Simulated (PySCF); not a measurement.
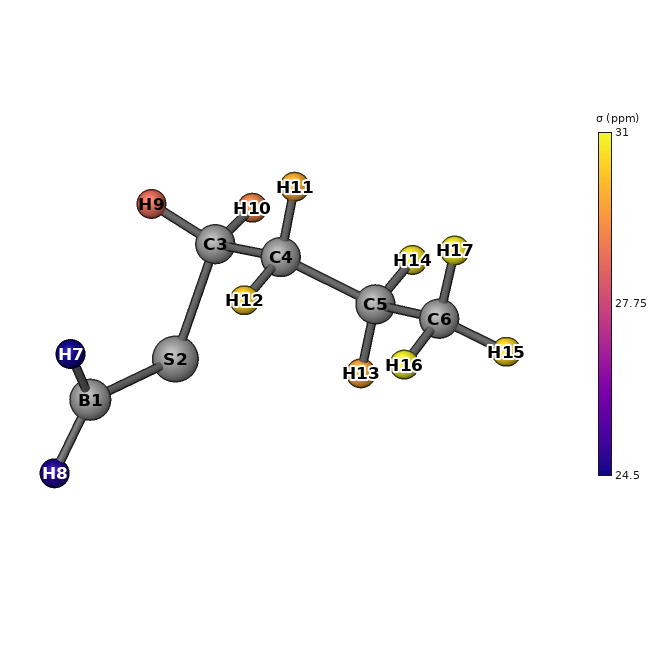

Atoms are coloured by their isotropic NMR shieldings (H only, the others grey). The geometry was computed by an optimisation with GFN2-xTB. No frequency run is at hand to confirm it as a minimum. Method: GIAO PBE0/pcSseg-1 NMR shielding, non-relativistic, gas phase (PySCF 2.14.0).

**Which H atom is the most shielded (lowest chemical shift)?**

H16 (30.92 ppm).

**Which H atom is the least shielded (highest chemical shift)?**

H7 (24.53 ppm).

**How wide is the range of H shifts?**

6.39 ppm.

List the isotropic NMR shieldings of the H atoms.

```csv
atom,σ (ppm)
H7,24.53
H8,24.72
H9,28.57
H10,29.08
H11,29.88
H12,30.31
H13,29.74
H14,30.66
H15,30.44
H16,30.92
H17,30.79
```

The geometry is semi-empirical. Around B such bond lengths and angles can be off by a tenth of an ångström or more and by several degrees, and values that hang on the shape move with them.

Timing: the PBE0/pcSseg-1 NMR shielding run behind this (17 atoms in its input) took 55 s of wall time on one thread of AMD EPYC, with a peak memory of 0.75 GiB. The host was shared, so the time is rough.
